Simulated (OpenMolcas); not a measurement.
# NH₃: excited-state calculation (part 1 of 3)

NH₃, SMILES N, computed with MRACPF/ANO-S-VDZ (OpenMolcas 26.06).

The geometry comes from this level: PBE0-D4/def2-TZVP.

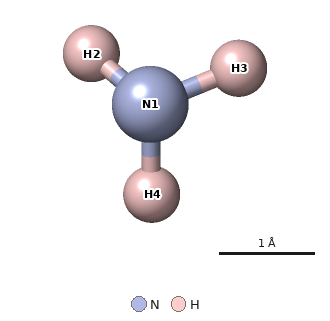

Fig. 1: The structure (ball-and-stick view, seen at a tilt; atoms are numbered from 1 in the order of the input). Bond lengths as drawn: H–N 1.01 Å.

### Input file
```
>>> EXPORT MOLCAS_PRINT=2

&GATEWAY
 Coord
 4
 bohr
 N     -0.13211075     0.47142998     0.20962732
 H      0.92685397    -0.57035714     1.41574502
 H     -1.67709414    -0.57058391    -0.22470733
 H      0.88235092     0.66949217    -1.40066500
 Basis=ANO-S-VDZ
 Group=NoSym

&SEWARD

&RASSCF
 FileOrb=$CurrDir/step2.RasOrb
 Spin=1
 Nactel=2 0 0
 Inactive=4
 Ras2=2
 CIRoot=2 2 1
 OrbListing=Nothing
 OrbAppear=Compact

&MOTRA
 LumOrb
 Frozen=1

&GUGA
 Electrons=8
 Spin=1
 Inactive=3
 Active=2
 CIAll=1

&MRCI
 ACPF
 NrRoots=2
 Roots=1 2
```

Launch command:
```bash
export MOLCAS_MEM=1860
pymolcas step3.input > step3.log
```

### What the program printed
```
--- Start Module: gateway ---

                                              &GATEWAY

                       available to each process: 1.9 GB of memory, 1 thread

++    Symmetry information:
      ---------------------

                    Character Table for C1

                             E
                    a        1  x, y, xy, Rz, z, xz, Ry, yz, Rx, I
--

++    Basis set information:
      ----------------------

      Basis set label: N.ANO-S...3S2P.

      Electronic valence basis set:
      ------------------
      Associated Effective Charge   7.000000 au
      Associated Actual Charge      7.000000 au
      Nuclear Model: Point charge

      Shell  nPrim  nBasis  Cartesian Spherical Contaminant
         s      10       3        X
         p       6       2        X

      Basis set label: H.ANO-S...2S.

      Electronic valence basis set:
      ------------------
      Associated Effective Charge   1.000000 au
      Associated Actual Charge      1.000000 au
      Nuclear Model: Point charge

      Shell  nPrim  nBasis  Cartesian Spherical Contaminant
         s       7       2        X
--

++    Molecular structure info:
      -------------------------

                    ************************************************
                    **** Cartesian Coordinates / bohr, angstrom ****
                    ************************************************

     Center  Label                x              y              z                     x              y              z
        1      N1              -0.132111       0.471430       0.209627             -0.069910       0.249470       0.110930
        2      H2               0.926854      -0.570357       1.415745              0.490470      -0.301820       0.749180
        3      H3              -1.677094      -0.570584      -0.224707             -0.887480      -0.301940      -0.118910
        4      H4               0.882351       0.669492      -1.400665              0.466920       0.354280      -0.741200

                    ***************************************
                    *    InterNuclear Distances / bohr    *
                    ***************************************

               1 N1            2 H2            3 H3            4 H4
    1 N1       0.000000
    2 H2       1.913491        0.000000
    3 H3       1.913482        3.077601        0.000000
    4 H4       1.913479        3.077559        3.077568        0.000000

                    *******************************************
                    *    InterNuclear Distances / angstrom    *
                    *******************************************

               1 N1            2 H2            3 H3            4 H4
    1 N1       0.000000
    2 H2       1.012576        0.000000
    3 H3       1.012571        1.628596        0.000000
    4 H4       1.012570        1.628574        1.628579        0.000000

                    **************************************
                    *    Valence Bond Angles / degree    *
                    **************************************
                          Atom centers                 Phi
                      2 H2       1 N1       3 H3       107.06
                      2 H2       1 N1       4 H4       107.06
                      3 H3       1 N1       4 H4       107.06
--

            Nuclear Potential Energy             11.94953902 au

--- Stop Module: gateway /rc=_RC_ALL_IS_WELL_ ---

--- Start Module: seward ---

                                              &SEWARD

                       available to each process: 1.9 GB of memory, 1 thread

               SEWARD will generate:
                  Multipole Moment integrals up to order  2
                  Kinetic Energy integrals
                  Nuclear Attraction integrals (point charge)
                  One-Electron Hamiltonian integrals
                  Velocity integrals
                  Orbital angular momentum around ( -0.1008   0.3598   0.1600 )
                  Velocity quadrupole around ( -0.1008   0.3598   0.1600 )
                  Two-Electron Repulsion integrals

                   Integrals are discarded if absolute value <: 1.00E-14
                   Integral cutoff threshold is set to       <: 1.00E-16

            Nuclear Potential Energy             11.94953902 au

      Basis set specifications :
      Symmetry species         a
      Basis functions           15

--- Stop Module: seward /rc=_RC_ALL_IS_WELL_ ---

--- Start Module: rasscf ---

                                              &RASSCF

                       available to each process: 1.9 GB of memory, 1 thread

      Header of the ONEINT file:
      --------------------------

      OrdInt status: non-squared

      Cartesian coordinates in angstrom:
      -----------------------------------------------------
      No.  Label        X            Y            Z
      -----------------------------------------------------
       1   N1        -0.06991000   0.24947000   0.11093000
       2   H2         0.49047000  -0.30182000   0.74918000
       3   H3        -0.88748000  -0.30194000  -0.11891000
       4   H4         0.46692000   0.35428000  -0.74120000
      -----------------------------------------------------
      Nuclear repulsion energy =   11.94953902

++    Wave function specifications:
      -----------------------------

      Number of closed shell electrons           8
      Number of electrons in active shells       2
      Max number of holes in RAS1 space          0
      Max nr of electrons in RAS3 space          0
      Number of inactive orbitals                4
      Number of active orbitals                  2
      Number of secondary orbitals               9
      Spin quantum number                      0.0
      State symmetry                             1
--

++    Orbital specifications:
      -----------------------

      Symmetry species                           1
                                                 a
      Frozen orbitals                            0
      Inactive orbitals                          4
      Active orbitals                            2
      RAS1 orbitals                              0
      RAS2 orbitals                              2
      RAS3 orbitals                              0
      Secondary orbitals                         9
      Deleted orbitals                           0
      Number of basis functions                 15
--

++    CI expansion specifications:
      ----------------------------

      Number of CSFs                             3
      Number of spin combinations                3
      Number of determinants                     4
      Number of root(s) required                 2
      Root chosen for geometry opt.              2
      CI roots used                              1     2
      weights                                0.500 0.500
      highest root included in the CI            2
      max. size of the explicit Hamiltonian      3
--

++    Optimization specifications:
      ----------------------------

      RASSCF algorithm: Conventional
      Maximum number of macro iterations       200
      Maximum number of SX iterations          100
      Threshold for RASSCF energy            1.000E-08
      Threshold for max MO rotation          1.000E-01
      Threshold for max BLB element          1.000E-04
      Level shift parameter                  5.000E-01
      Make Quasi-Newton update
--

      The MO-coefficients are taken from the file:
      step2.RasOrb
      Title: RASSCF average (pseudo-natural) orbitals

      Total molecular charge    0.00

      ************************************************************************************************************************
      *                                            Wave function control section                                             *
      ************************************************************************************************************************

                                         RASSCF iterations: Energy and convergence statistics
                                         ----------------------------------------------------

          iter iter root      energy       change     param      element    value   shift minimum  type update hh:mm:ss
 Nr of preliminary CI iterations:   1
        1   1   17    0   -56.02118505    0.00E+00   4.19E-02    2  12 1 -7.16E-02*  0.00   0.00    SX    NO    0:00:00
        2   1   12    0   -56.03266417   -1.15E-02* -3.81E-02    6  11 1 -3.29E-02*  0.00   0.00    SX    NO    0:00:00
        3   1   12    0   -56.03462343   -1.96E-03* -9.84E-03    2  12 1 -1.94E-02*  0.00   0.00    SX    NO    0:00:00
        4   1    9    0   -56.03511301   -4.90E-04* -9.74E-03    2  12 1  1.12E-02*  0.00   0.00    SX    NO    0:00:00
        5   1    9    0   -56.03526209   -1.49E-04* -2.53E-03    2  12 1 -6.72E-03*  0.00   0.64    QN   YES    0:00:00
        6   1    7    0   -56.03533860   -7.65E-05* -3.02E-04    4   8 1 -3.21E-04*  0.00   1.02    QN   YES    0:00:00
        7   1    7    0   -56.03533900   -4.05E-07* -1.69E-04    5  11 1 -8.45E-05   0.00   1.38    QN   YES    0:00:00
        8   1    5    0   -56.03533904   -4.15E-08*  6.21E-06    2  12 1  5.26E-06   0.00   1.01    QN   YES    0:00:00
        9   1    4    0   -56.03533904   -6.59E-11   3.09E-06    2   6 1 -7.82E-07   0.00   1.36    QN   YES    0:00:00
      Convergence after  9 iterations
       10   1    4    0   -56.03533904   -8.36E-12   3.09E-06    6  11 1  3.06E-07   0.00   1.36    QN   YES    0:00:00

      ************************************************************************************************************************
                                                      Wave function printout:
                       occupation of active orbitals, and spin coupling of open shells (u,d: Spin up or down)
      ************************************************************************************************************************

      Note: transformation to natural orbitals
      has been made, which may change the order of the CSFs.

      printout of CI-coefficients larger than  0.05 for root  1
      energy=     -56.149546
      conf/sym  11     Coeff  Weight
             3  02   0.99953 0.99906

      printout of CI-coefficients larger than  0.05 for root  2
      energy=     -55.921132
      conf/sym  11     Coeff  Weight
             2  ud   0.99960 0.99920

      Natural orbitals and occupation numbers for root  1
      sym 1:   0.000313   1.999687

      Natural orbitals and occupation numbers for root  2
      sym 1:   0.960579   1.039421

      ************************************************************************************************************************
      *                                                    Final results                                                     *
      ************************************************************************************************************************

++    Final optimization conditions:
      ------------------------------

      Average CI energy                             -56.03533904
      RASSCF energy for state  2                    -55.92113231
      Super-CI energy                                -0.00000000
      RASSCF energy change                           -0.00000000
      Max change in MO coefficients               4.905E-06
      Max non-diagonal density matrix element     3.093E-06
      Maximum BLB matrix element                  3.060E-07
      (orbital pair   6,  11 in symmetry   1)
      Norm of electronic gradient            2.274E-01
--

      Final state energy(ies):
      ------------------------

::    RASSCF root number  1 Total energy:    -56.14954578
::    RASSCF root number  2 Total energy:    -55.92113231
      Von Neumann Entropy (Root   1) =  0.00221

      Mulliken population analysis for root number:  1
      -----------------------------------------------

++    Molecular charges:
      ------------------

      Mulliken charges per centre
      ---------------------------

                N1      H2      H3      H4
      Total    7.8925  0.7025  0.7025  0.7025

      N-E     -0.8925  0.2975  0.2975  0.2975

      Total electronic charge=   10.000000

      Total            charge=   -0.000000
--

      Expectation values of various properties for root number:  1
      -----------------------------------------------------------

++    Molecular properties:
      ---------------------

      Charge (e):
                      =   -0.0000
      Dipole Moment (debye):
      Origin of the operator (angstrom)=   -0.0534    0.1904    0.0847
                   X=  6.4160E-01               Y= -2.2896E+00               Z= -1.0181E+00           Total=  2.5866E+00
      Quadrupole Moment (debye*angstrom):
      Origin of the operator (angstrom)=   -0.0534    0.1904    0.0847
                  XX= -6.0883E+00              XY=  7.0295E-01              XZ=  3.1260E-01              YY= -8.4000E+00
                  YZ= -1.1155E+00              ZZ= -6.3874E+00
      In traceless form (debye*angstrom)
                  XX=  1.3054E+00              XY=  1.0544E+00              XZ=  4.6890E-01              YY= -2.1622E+00
                  YZ= -1.6732E+00              ZZ=  8.5679E-01
--

      LoProp population analysis for root number:  1
      -----------------------------------------------
```

The OpenMolcas run behind this (4 atoms in its input) needed 1.6 s of wall time on one thread of Intel Xeon 6975P-C (Granite Rapids). The host was shared, so the time is rough.
